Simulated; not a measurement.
## Electronic structure of H₆O₂Si₂···HF in real space

Input file:

```
crystal:
  periodic: [false, false, false]
  atoms:
    - { symbol: Si, position_ang: [-1.130537, 0.55457, -0.273262] }
    - { symbol: F, position_ang: [-1.570109, -2.23196, -1.234923] }
    - { symbol: H, position_ang: [-1.157327, 0.654146, -1.747557] }
    - { symbol: H, position_ang: [-2.35094, -0.020496, 0.345052] }
    - { symbol: O, position_ang: [-0.817758, 2.09402, 0.261058] }
    - { symbol: H, position_ang: [-0.830911, -2.277829, -0.704748] }
    - { symbol: O, position_ang: [0.171447, -0.470876, 0.215927] }
    - { symbol: Si, position_ang: [1.801678, -0.194808, 0.435178] }
    - { symbol: H, position_ang: [-1.002132, 2.278952, 1.186543] }
    - { symbol: H, position_ang: [2.044137, 0.531901, 1.717588] }
    - { symbol: H, position_ang: [2.476914, -1.522542, 0.493372] }
    - { symbol: H, position_ang: [2.365538, 0.605023, -0.694229] }
basis:
  gaussian: { orbitals: def2-SVP }
hamiltonian:
  xc: pbe0
  dispersion: d4
relax:
  f_tol: 0.03
  max_steps: 50
output:
  orbitals: {}
```

Run with:

```sh
dft run input.yaml --threads 2 --pin off --max-ram 3072MiB --backend cpu --events-out ev --progress --plain --runs-dir out
```

The fields are those of the run's last geometry, not of the input's.

Theory: RKS PBE0-D4/def2-SVP.

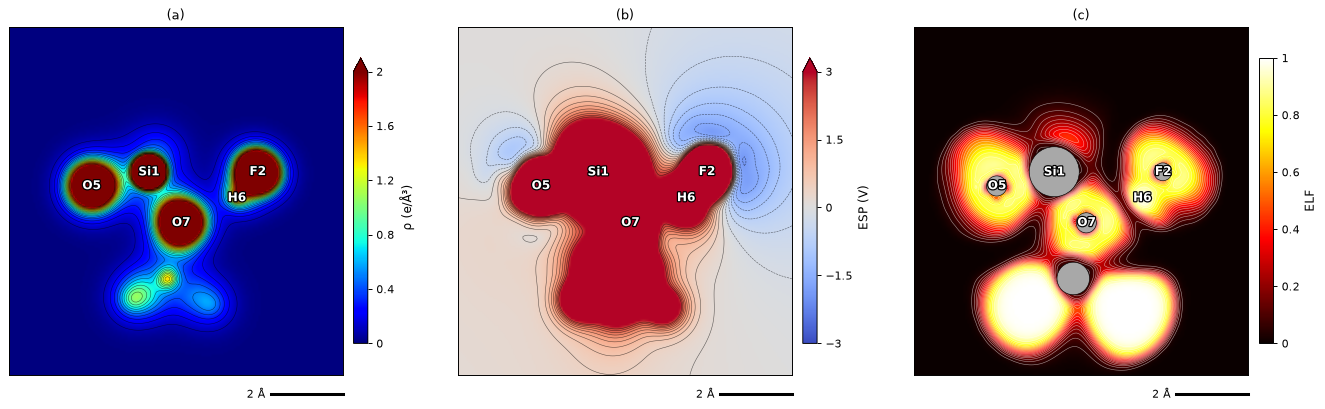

Figure 1. (a) total electron density; (b) electrostatic potential; (c) ELF on the plane of atoms O5, Si1 and O7. Grey discs cover the atomic cores in the ELF map.

### Interpret the plot.

- Atoms in the plane: Si, F, O and H.
- O7···H6 (1.71 Å): the density falls to about 0.29 e/Å³ on the way; the ELF dips to about 0.15 between them (a closed-shell contact with the geometry of a hydrogen bond).
- Si–O (1.66 Å): the density is about 1.1 e/Å³ at the midpoint; the ELF peaks at about 0.85 between the atoms (a polar covalent bond).
- F–H (0.94 Å): ρ is about 4.5 e/Å³ halfway; the ELF climbs to about 1 towards the hydrogen, as it does in any bond to H: a covalent bond by its length.
- The ELF also peaks beside F2 and O5, away from the bonds: lone-pair regions.
- Outside the dense part of the complex the potential is most negative (−1.9 V) near F2.

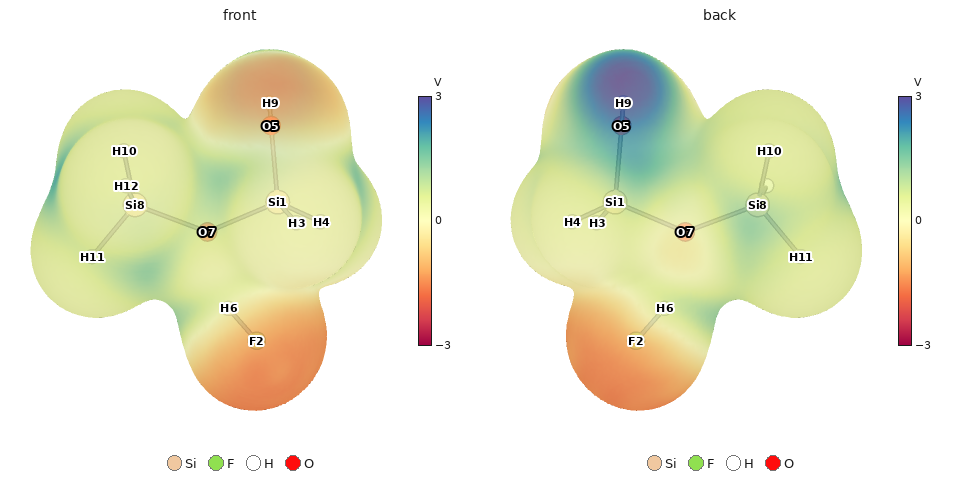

Figure 2. The molecular electrostatic potential painted on the density surface at 0.002 e/bohr³, seen from the front and from behind; red is negative and blue positive.

### Describe the electrostatic potential map.

The most negative region (about −1.6 V) lies over F2, the most positive (about +2.8 V) over H9.

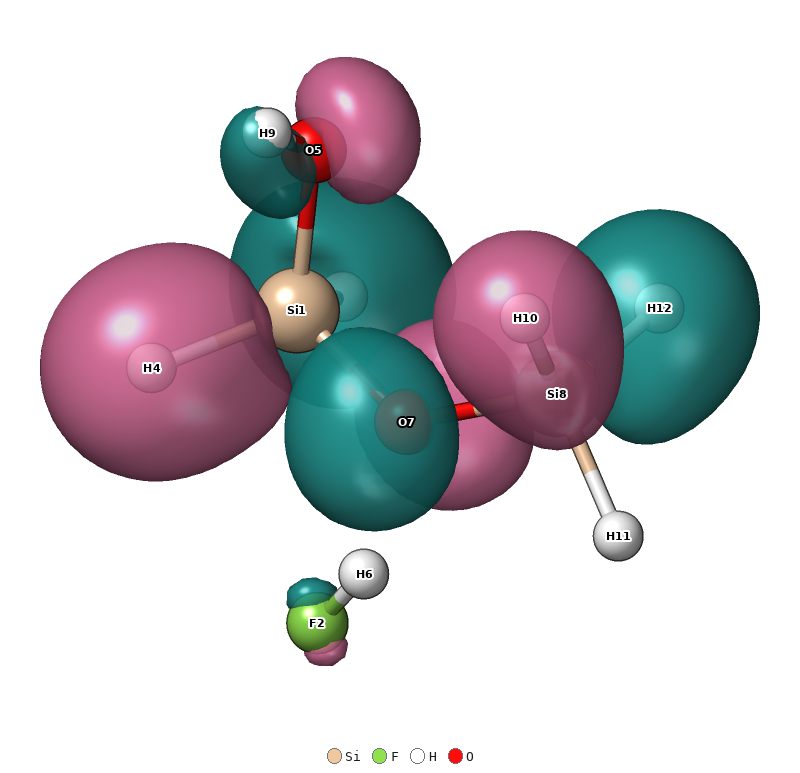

Figure 3. The HOMO at ±0.08 Å⁻³ᐟ² (teal and pink are the two phases), seen at an oblique angle.

### Describe this orbital and give its energy.

By Hirshfeld shares it lies mainly on O7 (about 25 %), Si1 (about 15 %), H4 (about 15 %), H3 (about 15 %), Si8 (about 10 %) and H12 (about 10 %). Its energy is −8.97 eV.

The PBE0-D4/def2-SVP relaxation behind this (12 atoms in its input) took 20 s of wall time on 2 threads of Intel Xeon 6975P-C (Granite Rapids), with a peak memory of 0.28 GiB. The host was shared, and the program was a development build.
